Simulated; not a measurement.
## Electronic structure of CH3CuO in real space

Input

```
crystal:
  periodic: [false, false, false]
  atoms:
    - {symbol: C, position_ang: [0.019404, 2.028850, 1.091722]}
    - {symbol: Cu, position_ang: [-0.185065, 0.804850, -0.392465]}
    - {symbol: O, position_ang: [-0.818164, 1.798817, 2.196109]}
    - {symbol: H, position_ang: [-0.561999, 0.969233, 2.603183]}
    - {symbol: H, position_ang: [1.081091, 2.029622, 1.365237]}
    - {symbol: H, position_ang: [-0.241351, 3.009730, 0.690292]}
basis:
  gaussian:
    orbitals: def2-TZVPD
hamiltonian:
  xc: {name: PBE0}
output: {forces: true, orbitals: {seedname: orbitals}}
```

Command:

```sh
dft run input.yaml --threads 2 --pin off --max-ram 4350MiB --events-out events.jsonl --progress --plain --runs-dir runs
```

Geometry: PBE0-D4/def2-TZVP.

Theory: isolated molecule in a Gaussian basis; Kohn-Sham density functional theory, functional PBE0.

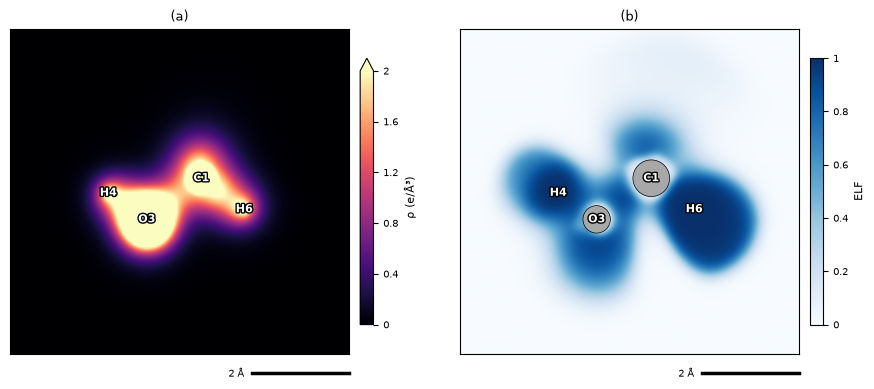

Figure 1. (a) total electron density; (b) electron localisation function on the plane of atoms C1, O3 and H4. Grey discs cover the atomic cores in the ELF map.

> What do the fields say about this system?

- The section cuts through C, O and H sites.
- C–O (1.41 Å): the density is about 2.1 e/Å³ at the midpoint, with its minimum of 1.8 e/Å³ about 0.5 Å from C; the ELF peaks at about 0.90 between the atoms; a shared but strongly polarised pair.
- O–H (0.96 Å): the density is about 3.8 e/Å³ at the midpoint; the ELF climbs to about 1 towards the hydrogen, as it does in any bond to H (a covalent bond by its length).
- C–H (1.09 Å): the density is about 2 e/Å³ at the midpoint; the ELF climbs to about 1 towards the hydrogen; a covalent bond by its length.
- The ELF also peaks beside O3, away from the bonds: lone-pair regions.

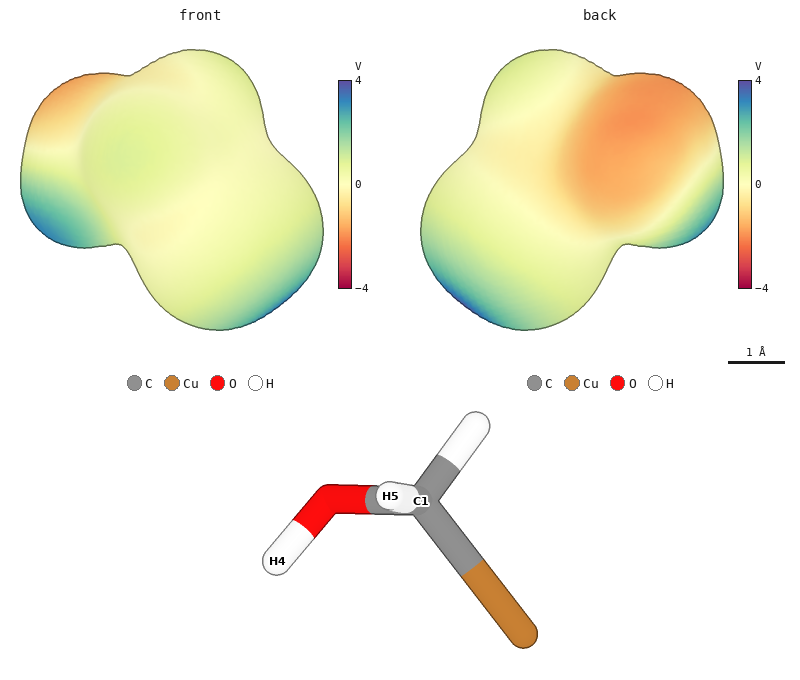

Figure 2. The electrostatic potential painted on the density surface at 0.004 e/bohr³, seen from the front and from behind; red is negative and blue positive. The bare structure is drawn below in the same view.

> Where is the surface potential most negative and most positive?

The most negative region (about −1.9 V, or −44 kcal/mol for a unit charge) lies over O3, the most positive (about +3.7 V, or +85 kcal/mol for a unit charge) over Cu2. O3 is a likely acceptor of a hydrogen bond.

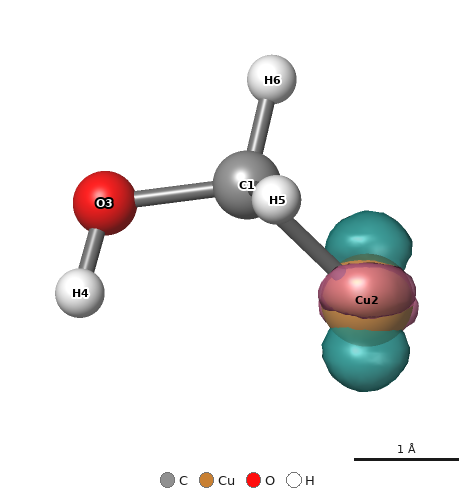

Figure 3. The HOMO−1 at ±0.4 Å⁻³ᐟ² (teal and pink are the two phases), seen at a tilt.

> Where does this orbital lie, and at what energy?

Its weight (Hirshfeld) is mainly on Cu2 (about 90 %). Its energy is −7.67 eV.

Run time: the run behind this (6 atoms in its input) needed 3.9 s (wall time) on 2 threads of Arm Neoverse V1. The host was shared, and the program was a development build.
